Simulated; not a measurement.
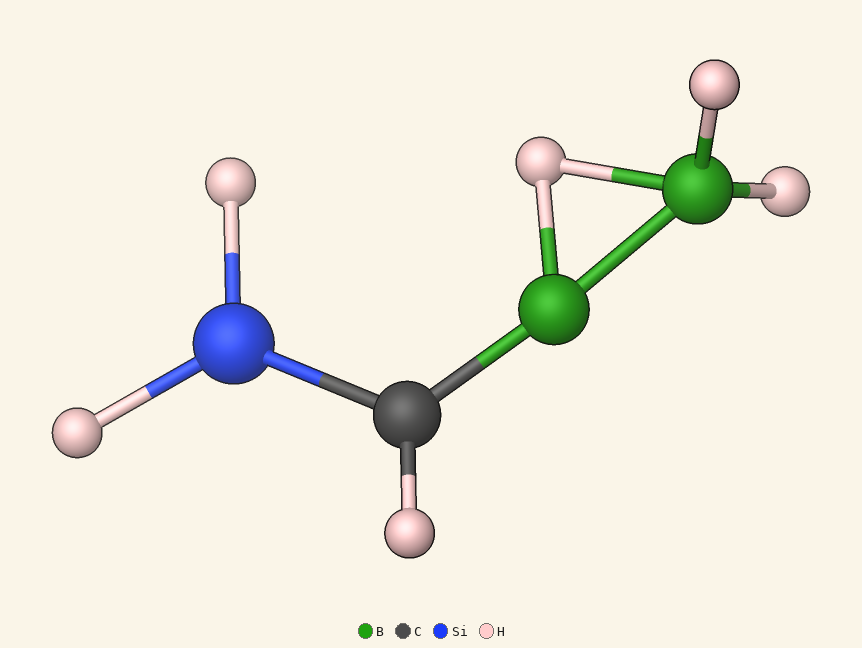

The computed structure is the end point of a PBE0-D4/def2-TZVP optimisation. No frequency run is at hand to confirm it as a minimum. Method: RKS PBE0-D4/def2-TZVPP.

Predict the main results.

The species is CH₆B₂Si.
- HOMO energy (Kohn–Sham orbital): −7.01 eV
- LUMO energy (Kohn–Sham orbital): −2.73 eV
- HOMO–LUMO gap: 4.28 eV
- dispersion correction: −15.8 kJ/mol

The PBE0-D4/def2-TZVPP run behind this (10 atoms in its input) took 3.5 s of wall time on 2 threads of Arm Neoverse V1. The host was shared with other jobs. The program was a development build.
